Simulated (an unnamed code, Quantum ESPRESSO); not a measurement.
# 1T-SiTe2, 1 layer: simulated STM images, part 2 of 4

Aim: filled- and empty-state images of 1T-SiTe2, 1 layer in the Tersoff-Hamann picture.

Quantum ESPRESSO 7.5; plane-wave DFT, LDA, GBRV ultrasoft pseudopotentials; geometry and cross-check by the unnamed code with PAW datasets.

So far. Step 2 (Geometry from the unnamed code): The relaxation lowers the energy by 707 meV an atom.

### 3. Ground state

Both faces are alike, so no dipole correction is needed.

Level of this step: plane-wave DFT, LDA, GBRV ultrasoft pseudopotentials (Quantum ESPRESSO 7.5).

Contents of scf.in:

```
&control
  prefix = 'scf'
  outdir = './out'
  pseudo_dir = './pseudo'
  calculation = 'scf'
  tprnfor = .true.
/
&system
  ibrav = 0
  nat = 3
  ntyp = 2
  ecutwfc = 40
  ecutrho = 200
  occupations = 'smearing'
  smearing = 'gaussian'
  degauss = 0.01
/
&electrons
  conv_thr = 1e-07
  mixing_beta = 0.4
  electron_maxstep = 120
  mixing_mode = 'local-TF'
/
ATOMIC_SPECIES
  Te  127.6000  te_lda_v1.uspp.F.UPF
  Si  28.0850  si_lda_v1.uspp.F.UPF
CELL_PARAMETERS angstrom
  3.42259699999053 0.00000000000000 0.00000000000000
  -1.71129849999526 2.96405594890820 0.00000000000000
  0.00000000000000 0.00000000000000 18.72064521160000
ATOMIC_POSITIONS crystal
  Te  0.666666666667 0.333333333333 0.402428483581
  Si  0.000000000000 0.000000000000 0.500000000000
  Te  0.333333333333 0.666666666667 0.597571516419
K_POINTS automatic
  12 12 1 0 0 0
```

The run is started by

```
> OMP_NUM_THREADS=1 mpirun -n 2 pw.x -nk 2 -in scf.in > scf.out
```

The log of the run:

```text
Program PWSCF v.7.5 starts
[citation notice left out]

     Parallel version (MPI & OpenMP), running on       2 processor cores
     Number of MPI processes:                 2
     Threads/MPI process:                     1

     MPI processes distributed on     1 nodes
[...]
Current dimensions of program PWSCF are:
     Max number of different atomic species (ntypx) = 10
     Max number of k-points (npk) =  40000
     Max angular momentum in pseudopotentials (lmaxx) =  4
     Message from routine setup:
     using ibrav=0 with symmetry is DISCOURAGED, use correct ibrav instead

     K-points division:     npool     =       2
     Subspace diagonalization in iterative solution of the eigenvalue problem:
     a serial algorithm will be used

     G-vector sticks info
     --------------------
     sticks:   dense  smooth     PW     G-vecs:    dense   smooth      PW
     Sum         583     463    139                61377    43601    7297

     Using Slab Decomposition

     bravais-lattice index     =            0
     lattice parameter (alat)  =       6.4678  a.u.
     unit-cell volume          =    1281.6209 (a.u.)^3
     number of atoms/cell      =            3
     number of atomic types    =            2
     number of electrons       =        16.00
     number of Kohn-Sham states=           12
     kinetic-energy cutoff     =      40.0000  Ry
     charge density cutoff     =     200.0000  Ry
     scf convergence threshold =      1.0E-07
     mixing beta               =       0.4000
     number of iterations used =            8  local-TF  mixing
     Exchange-correlation= SLA  PZ   NOGX NOGC
                           (   1   1   0   0   0   0   0)

     celldm(1)=   6.467771  celldm(2)=   0.000000  celldm(3)=   0.000000
     celldm(4)=   0.000000  celldm(5)=   0.000000  celldm(6)=   0.000000

     crystal axes: (cart. coord. in units of alat)
               a(1) = (   1.000000   0.000000   0.000000 )
               a(2) = (  -0.500000   0.866025   0.000000 )
               a(3) = (   0.000000   0.000000   5.469719 )

     reciprocal axes: (cart. coord. in units 2 pi/alat)
               b(1) = (  1.000000  0.577350 -0.000000 )
               b(2) = (  0.000000  1.154701  0.000000 )
               b(3) = (  0.000000 -0.000000  0.182825 )

     PseudoPot. # 1 for Te read from file:
     ./pseudo/te_lda_v1.uspp.F.UPF
     Pseudo is Ultrasoft + core correction, Zval =  6.0
     Generated by new atomic code, or converted to UPF format
     Using radial grid of  891 points,  5 beta functions with:
                l(1) =   0
                l(2) =   0
                l(3) =   1
                l(4) =   1
                l(5) =   2
     Q(r) pseudized with  6 coefficients,  rinner =    1.800   1.800   1.800
                                                       1.800   1.800

     PseudoPot. # 2 for Si read from file:
     ./pseudo/si_lda_v1.uspp.F.UPF
     Pseudo is Ultrasoft + core correction, Zval =  4.0
     Generated by new atomic code, or converted to UPF format
     Using radial grid of  899 points,  6 beta functions with:
                l(1) =   0
                l(2) =   0
                l(3) =   1
                l(4) =   1
                l(5) =   2
                l(6) =   2
     Q(r) pseudized with  8 coefficients,  rinner =    0.900   0.900   0.900
                                                       0.900   0.900

     atomic species   valence    mass     pseudopotential
     Te                6.00   127.60000     Te( 1.00)
     Si                4.00    28.08500     Si( 1.00)

     12 Sym. Ops., with inversion, found

   Cartesian axes

     site n.     atom                  positions (alat units)
         1        Te     tau(   1) = (   0.5000000   0.2886751   2.2011709  )
         2        Si     tau(   2) = (   0.0000000   0.0000000   2.7348597  )
         3        Te     tau(   3) = (  -0.0000000   0.5773503   3.2685485  )

     number of k points=    19  Gaussian smearing, width (Ry)=  0.0100
                       cart. coord. in units 2pi/alat
        k(    1) = (   0.0000000   0.0000000   0.0000000), wk =   0.0138889
        k(    2) = (   0.0000000   0.0962250   0.0000000), wk =   0.0833333
        k(    3) = (   0.0000000   0.1924501   0.0000000), wk =   0.0833333
        k(    4) = (   0.0000000   0.2886751   0.0000000), wk =   0.0833333
        k(    5) = (   0.0000000   0.3849002   0.0000000), wk =   0.0833333
        k(    6) = (   0.0000000   0.4811252   0.0000000), wk =   0.0833333
        k(    7) = (   0.0000000  -0.5773503   0.0000000), wk =   0.0416667
        k(    8) = (   0.0833333   0.1443376   0.0000000), wk =   0.0833333
        k(    9) = (   0.0833333   0.2405626   0.0000000), wk =   0.1666667
        k(   10) = (   0.0833333   0.3367877   0.0000000), wk =   0.1666667
[...]
k(   19) = (   0.3333333   0.5773503   0.0000000), wk =   0.0277778

     Dense  grid:    61377 G-vectors     FFT dimensions: (  30,  30, 160)

     Smooth grid:    43601 G-vectors     FFT dimensions: (  27,  27, 144)

     Initial potential from superposition of free atoms

     starting charge      15.9990, renormalised to      16.0000

     negative rho (up, down):  2.740E-04 0.000E+00
     Starting wfcs are   12 randomized atomic wfcs

     Self-consistent Calculation

     iteration #  1     ecut=    40.00 Ry     beta= 0.40
     Davidson diagonalization with overlap
     ethr =  1.00E-02,  avg # of iterations =  2.7

     Threshold (ethr) on eigenvalues was too large:
     Diagonalizing with lowered threshold

     Davidson diagonalization with overlap
     ethr =  4.09E-04,  avg # of iterations =  2.3

     negative rho (up, down):  2.414E-05 0.000E+00

     total energy              =     -62.66006794 Ry
     estimated scf accuracy    <       0.07434399 Ry

     iteration #  2     ecut=    40.00 Ry     beta= 0.40
[...]
negative rho (up, down):  3.638E-08 0.000E+00

[...]
total energy              =     -62.64840728 Ry
     estimated scf accuracy    <       0.04188115 Ry

     iteration #  3     ecut=    40.00 Ry     beta= 0.40
[...]
total energy              =     -62.65387695 Ry
     estimated scf accuracy    <       0.00300173 Ry

     iteration #  4     ecut=    40.00 Ry     beta= 0.40
[...]
total energy              =     -62.65389357 Ry
     estimated scf accuracy    <       0.00285840 Ry

     iteration #  5     ecut=    40.00 Ry     beta= 0.40
[...]
total energy              =     -62.65384714 Ry
     estimated scf accuracy    <       0.00078683 Ry

     iteration #  6     ecut=    40.00 Ry     beta= 0.40
[...]
total energy              =     -62.65389457 Ry
     estimated scf accuracy    <       0.00041805 Ry

     iteration #  7     ecut=    40.00 Ry     beta= 0.40
[...]
negative rho (up, down):  1.634E-03 0.000E+00

[...]
total energy              =     -62.65399688 Ry
     estimated scf accuracy    <       0.00014850 Ry

     iteration #  8     ecut=    40.00 Ry     beta= 0.40
[...]
negative rho (up, down):  7.781E-04 0.000E+00

[...]
total energy              =     -62.65401384 Ry
     estimated scf accuracy    <       0.00018249 Ry

     iteration #  9     ecut=    40.00 Ry     beta= 0.40
[...]
negative rho (up, down):  2.949E-04 0.000E+00

[...]
total energy              =     -62.65402790 Ry
     estimated scf accuracy    <       0.00003208 Ry

     iteration # 10     ecut=    40.00 Ry     beta= 0.40
[...]
negative rho (up, down):  2.987E-04 0.000E+00

[...]
total energy              =     -62.65403521 Ry
     estimated scf accuracy    <       0.00000166 Ry

     iteration # 11     ecut=    40.00 Ry     beta= 0.40
[...]
negative rho (up, down):  3.088E-04 0.000E+00

[...]
total energy              =     -62.65403594 Ry
     estimated scf accuracy    <       0.00000079 Ry

     iteration # 12     ecut=    40.00 Ry     beta= 0.40
[...]
negative rho (up, down):  3.156E-04 0.000E+00

[...]
End of self-consistent calculation

          k = 0.0000 0.0000 0.0000 (  5555 PWs)   bands (ev):

   -14.1401 -12.8027  -7.3780  -3.4291   1.2480   1.2480   1.6937   1.7066
     1.7066   4.0650   4.5120   4.5120

          k = 0.0000 0.0962 0.0000 (  5523 PWs)   bands (ev):

   -14.0302 -12.7013  -7.2869  -3.3377   0.0091   0.7608   0.9427   1.7555
     1.9895   3.9613   4.2143   4.6120

          k = 0.0000 0.1925 0.0000 (  5503 PWs)   bands (ev):

   -13.7031 -12.4035  -7.0314  -3.0827  -1.8774  -0.6149   0.0219   1.4363
     2.1034   3.1021   4.4925   4.9829

          k = 0.0000 0.2887 0.0000 (  5489 PWs)   bands (ev):

   -13.1699 -11.9337  -6.7050  -3.6746  -2.8448  -2.1020  -0.6430   0.9392
     1.3729   3.0926   4.3691   4.7062

          k = 0.0000 0.3849 0.0000 (  5475 PWs)   bands (ev):

   -12.4586 -11.3609  -6.7231  -4.9212  -3.7702  -2.0883  -1.1489   0.3268
     0.4957   3.1620   3.7476   4.0505

          k = 0.0000 0.4811 0.0000 (  5448 PWs)   bands (ev):

   -11.6486 -10.8869  -7.4486  -5.7275  -3.9359  -2.1136  -1.4620  -0.2453
     0.2046   2.4559   3.5169   4.0050

[...]
the Fermi energy is     0.4511 ev

!    total energy              =     -62.65403611 Ry
     estimated scf accuracy    <       0.00000005 Ry
     smearing contrib. (-TS)   =      -0.00184276 Ry
     internal energy E=F+TS    =     -62.65219335 Ry

     The total energy is F=E-TS. E is the sum of the following terms:
     one-electron contribution =    -231.51260650 Ry
     hartree contribution      =     119.83009816 Ry
     xc contribution           =     -33.29151472 Ry
     ewald contribution        =      82.32182971 Ry

     convergence has been achieved in  12 iterations

     negative rho (up, down):  3.156E-04 0.000E+00

     Forces acting on atoms (cartesian axes, Ry/au):

     atom    1 type  1   force =     0.00000000    0.00000000    0.01110606
     atom    2 type  2   force =     0.00000000    0.00000000    0.00000000
     atom    3 type  1   force =    -0.00000000   -0.00000000   -0.01110606

     Total force =     0.015706     Total SCF correction =     0.000421

[...]
=------------------------------------------------------------------------------=
   JOB DONE.
=------------------------------------------------------------------------------=
```

Numbers from this step:

* free energy: -852.4516 eV
* energy at zero smearing: -852.4391 eV
* Fermi energy: 0.4511 eV

### 4. Potential by pp.x

The electrostatic potential (plot_num = 11) is written and averaged over planes.

Contents of pot.in:

```
&inputpp
  prefix = 'scf'
  outdir = './out'
  filplot = 'pot.dat'
  plot_num = 11
/
```

The run is started by

```
> OMP_NUM_THREADS=1 mpirun -n 2 pp.x -in pot.in > pot.out
```

The log of the run:

```text
[banner, memory and clock lines left out]
Program POST-PROC v.7.5 starts

          URL

     ./out/scf.save/

     IMPORTANT: XC functional enforced from input :
     Exchange-correlation= PZ
                           (   1   1   0   0   0   0   0)
     Any further DFT definition will be discarded
     Please, verify this is what you really want

     negative rho (up, down):  3.156E-04 0.000E+00

     Calling punch_plot, plot_num =  11
     Writing data to file  pot.dat
     Message from routine chdens:
     namelist plot not found or invalid, exiting
```

Numbers from this step:

- work function of the upper face: 4.304 eV
- slope of the potential above: 1.17e-4 eV/Å
- upper vacuum line continued to the top atoms, over the Fermi level: 4.303 eV
- work function of the lower face: 4.304 eV
- slope of the potential below: -7.04e-5 eV/Å
- lower vacuum line continued to the bottom atoms, over the Fermi level: 4.304 eV

Electrostatic potential energy of an electron; zero at the Fermi level. The potential energy, planar mean by z:

```
z (Å)  potential energy, planar mean (eV)
    0                                4.30
    1                                4.30
    2                                4.30
    3                                4.30
    4                                4.30
    5                                4.26
    6                                3.40
    7                                9.18
    8                                11.0
    9                               -7.86
   10                               -4.37
   11                                20.3
   12                                1.32
   13                                3.90
   14                                4.28
   15                                4.30
   16                                4.30
   17                                4.30
   18                                4.30
```

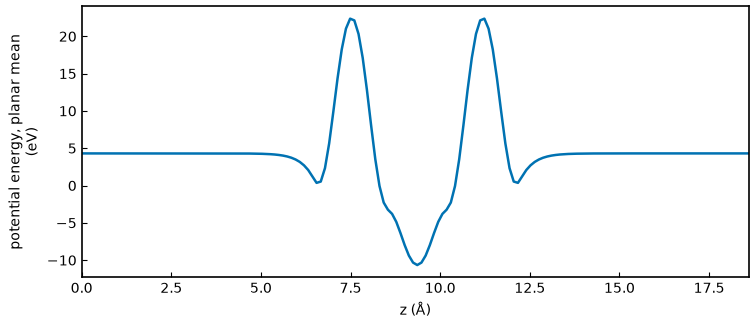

Potential energy, planar mean, plotted against z.

The vacuum is flat to 0.1 meV/Å, so its level is well defined. Inside the slab the curve depends on the local part of the pseudopotentials; only the vacuum level has a meaning of its own.

### 5. Denser mesh at fixed density

An energy window needs more k-points and empty bands than the ground state, and tightly converged tails in the vacuum.

nscf.in is the input of step 3 with these lines changed:

```diff
@@ -1,7 +1,6 @@
 &control
-  prefix = 'scf'
+  prefix = 'nscf'
   outdir = './out'
   pseudo_dir = './pseudo'
-  calculation = 'scf'
-  tprnfor = .true.
+  calculation = 'nscf'
 /
@@ -16,5 +15,6 @@
   degauss = 0.01
+  nbnd = 15
 /
 &electrons
-  conv_thr = 1e-07
+  conv_thr = 1e-09
   mixing_beta = 0.4
@@ -22,2 +22,3 @@
   mixing_mode = 'local-TF'
+  diago_full_acc = .true.
 /
@@ -35,2 +36,2 @@
 K_POINTS automatic
-  12 12 1 0 0 0
+  24 24 1 0 0 0
```

The run is started by

```
> cp -r out/scf.save out/nscf.save
> cp out/scf.xml out/nscf.xml
> OMP_NUM_THREADS=1 mpirun -n 2 pw.x -nk 1 -in nscf.in > nscf.out
```

The log of the run:

```text
[banner, memory and clock lines left out]
Program PWSCF v.7.5 starts
[citation notice left out]

[...]
Message from routine setup:
[...]
bravais-lattice index     =            0
     lattice parameter (alat)  =       6.4678  a.u.
     unit-cell volume          =    1281.6209 (a.u.)^3
     number of atoms/cell      =            3
     number of atomic types    =            2
     number of electrons       =        16.00
     number of Kohn-Sham states=           15
     kinetic-energy cutoff     =      40.0000  Ry
     charge density cutoff     =     200.0000  Ry
     Exchange-correlation= SLA  PZ   NOGX NOGC
                           (   1   1   0   0   0   0   0)

[...]
PseudoPot. # 1 for Te read from file:
     ./pseudo/te_lda_v1.uspp.F.UPF
     Pseudo is Ultrasoft + core correction, Zval =  6.0
     Generated by new atomic code, or converted to UPF format
     Using radial grid of  891 points,  5 beta functions with:
                l(1) =   0
                l(2) =   0
                l(3) =   1
                l(4) =   1
                l(5) =   2
     Q(r) pseudized with  6 coefficients,  rinner =    1.800   1.800   1.800
                                                       1.800   1.800

     PseudoPot. # 2 for Si read from file:
     ./pseudo/si_lda_v1.uspp.F.UPF
     Pseudo is Ultrasoft + core correction, Zval =  4.0
     Generated by new atomic code, or converted to UPF format
     Using radial grid of  899 points,  6 beta functions with:
                l(1) =   0
                l(2) =   0
                l(3) =   1
                l(4) =   1
                l(5) =   2
                l(6) =   2
     Q(r) pseudized with  8 coefficients,  rinner =    0.900   0.900   0.900
                                                       0.900   0.900

     atomic species   valence    mass     pseudopotential
     Te                6.00   127.60000     Te( 1.00)
     Si                4.00    28.08500     Si( 1.00)

     12 Sym. Ops., with inversion, found

[...]
number of k points=    61  Gaussian smearing, width (Ry)=  0.0100
[...]
Dense  grid:    61377 G-vectors     FFT dimensions: (  30,  30, 160)

     Smooth grid:    43601 G-vectors     FFT dimensions: (  27,  27, 144)

     The potential is recalculated from file :
     ./out/nscf.save/charge-density

     negative rho (up, down):  3.156E-04 0.000E+00
     Starting wfcs are   12 randomized atomic wfcs +    3 random wfcs

     Band Structure Calculation
     Davidson diagonalization with overlap
     c_bands:  1 eigenvalues not converged
     c_bands:  1 eigenvalues not converged

     ethr =  6.25E-12,  avg # of iterations = 69.2

     End of band structure calculation

          k = 0.0000 0.0000 0.0000 (  5555 PWs)   bands (ev):

   -14.1391 -12.8024  -7.3772  -3.4288   1.2492   1.2492   1.6936   1.7071
     1.7071   4.0618   4.4164   4.5133   4.5133   5.2470   5.5897

          k = 0.0000 0.0481 0.0000 (  5539 PWs)   bands (ev):

   -14.1116 -12.7770  -7.3542  -3.4057   0.8189   1.0879   1.4945   1.7550
     1.8462   4.1001   4.3250   4.5148   4.5562   5.4185   5.7272

[...]
the Fermi energy is     0.4255 ev
     (compare with:     0.4511 eV, computed in scf)

[...]
```

This step gave:

* Fermi energy: 0.4255 eV

(Continued in part 3 of 4.)

[Logs are printed without paths, hosts, clocks, repeated set-up lines and the standing remarks that a program may print on its own settings, such as how far it seeks lower states.]

[Hosts, paths, dates, database ids (printed as entryN), source tags and the programs' standing remarks are cut or masked in the printed files.]

[Maps of the electrostatic potential energy from the unnamed code leave out the sawtooth potential of an applied field or a dipole correction, so their vacuum need not be flat; planar profiles and work functions include it.]
